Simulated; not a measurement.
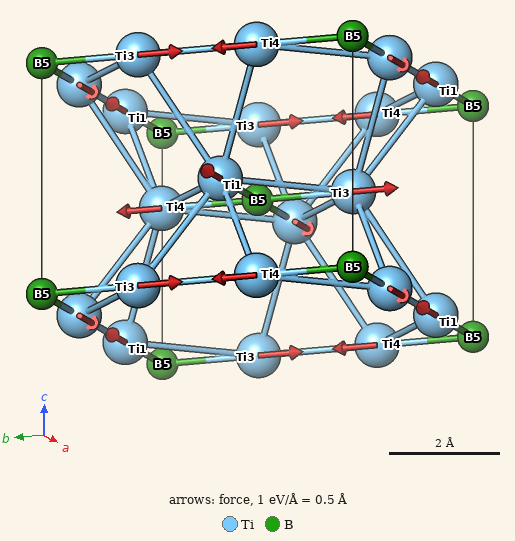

Starting geometry of crystalline Ti4B (a generated structure, set up in I4/mmm) (coarse preliminary run) with the computed forces as red arrows. The picture is a ball-and-stick view of the conventional cell (2 times the calculation's cell), seen from a free direction. Lengths and directions refer to the drawn axes.

All numbers below come from an electronic-structure code, DFT PBE, scalar-relativistic, plane waves, PAW. (plane-wave cutoff 420 eV; k-point mesh 6 × 6 × 6; occupations gaussian; smearing width 0.1 eV; no spin polarisation; cell and atoms relaxed; force threshold 0.04 eV/Å; at most 70 steps)

What follows when this structure is relaxed?

It isn't relaxed: the largest force vector, on Ti atoms, is 1.78 eV/Å. Measured relative to the changing cell, the final displacements run against the starting forces (cosine between the two patterns −1.00). The largest moves relative to the cell, 0.24 Å, are those of Ti atoms. B stays in place. The volume changes by +8.2 %, with a = b 6.062 → 7.729 Å (+27.5 %), c 4.311 → 2.870 Å (−33.4 %). Some distances before and after: Ti–Ti 4.311 → 2.870 Å, Ti–Ti 2.314 → 3.424 Å, Ti–Ti 2.650 → 3.044 Å, B–Ti 1.874 → 2.152 Å. Near contacts open: Ti–Ti (2.31 → 3.42 Å). The space group stays I4/mmm (No. 139). The energy falls by 1053 meV per atom in 16 accepted moves (18 points after the start). The largest force component goes from 1.8 to 0.00081 eV/Å. The pressure goes from 34.62 to 0.01 GPa. The SCF was repeated twice at an unchanged geometry on a basis and grid sized afresh for the cell, which shifted the energy by 85.6 meV per atom at most.

Timing: the PBE cell relaxation behind this (5 atoms in its input) took 2.2 min of wall time on one thread of Intel Xeon at 2.7 GHz, with a peak memory of 0.44 GiB. The command was `dft run input.yaml --threads 1 --pin off --max-ram 2560MiB --backend cpu --events-out ev --progress --plain --runs-dir out`. The host was shared, and the program was a development build.
